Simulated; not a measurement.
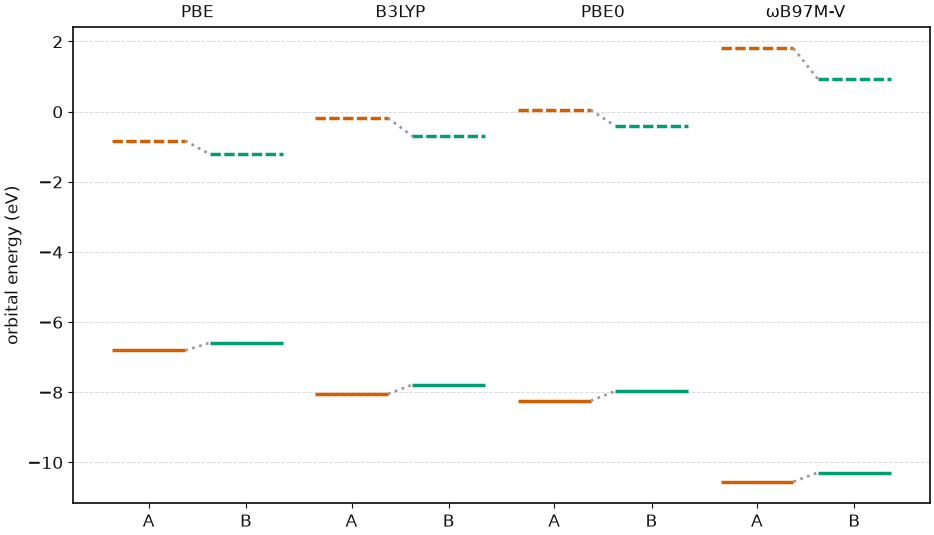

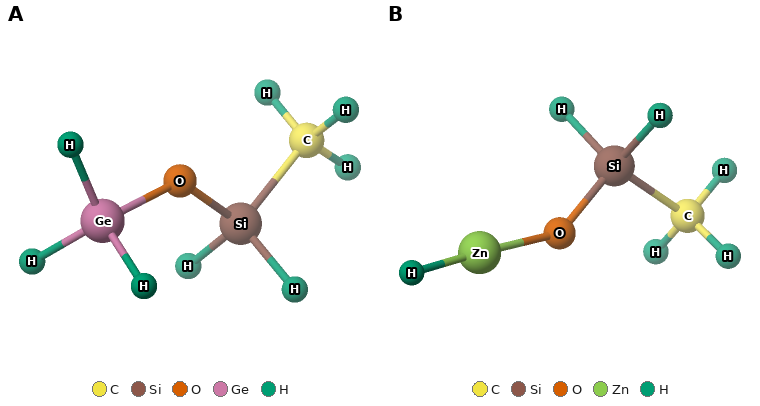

One change: A, CH₈GeOSi (SMILES C[SiH2][O][GeH3]), becomes B, CH₆OSiZn (SMILES C[SiH2][O][ZnH]). GeH₃ on O is replaced by ZnH. HOMO (solid) and LUMO (dashed) computed in def2-TZVPP at PBE0-D4/def2-TZVP geometries, both minima by their frequencies, gas phase. Empty levels above zero depend strongly on the basis.

### What does the change do to HOMO and LUMO?

PBE: the HOMO rises by 0.22 eV, the LUMO falls by 0.38 eV, and the separation goes from 5.98 to 5.38 eV. B3LYP: the HOMO rises by 0.26 eV, the LUMO falls by 0.51 eV, and the separation goes from 7.86 to 7.09 eV. PBE0: the HOMO rises by 0.27 eV, the LUMO falls by 0.45 eV, and the separation goes from 8.30 to 7.57 eV. ωB97M-V: the HOMO rises by 0.26 eV, the LUMO falls by 0.87 eV, and the separation goes from 12.36 to 11.22 eV.

### Do the functionals agree on the effect?

They agree on the direction for both levels; the HOMO shift lies between 0.22 and 0.27 eV and the LUMO shift between −0.87 and −0.38 eV, while the separations themselves differ by up to 6.4 eV between functionals.

Note: one conformer of each flexible molecule.
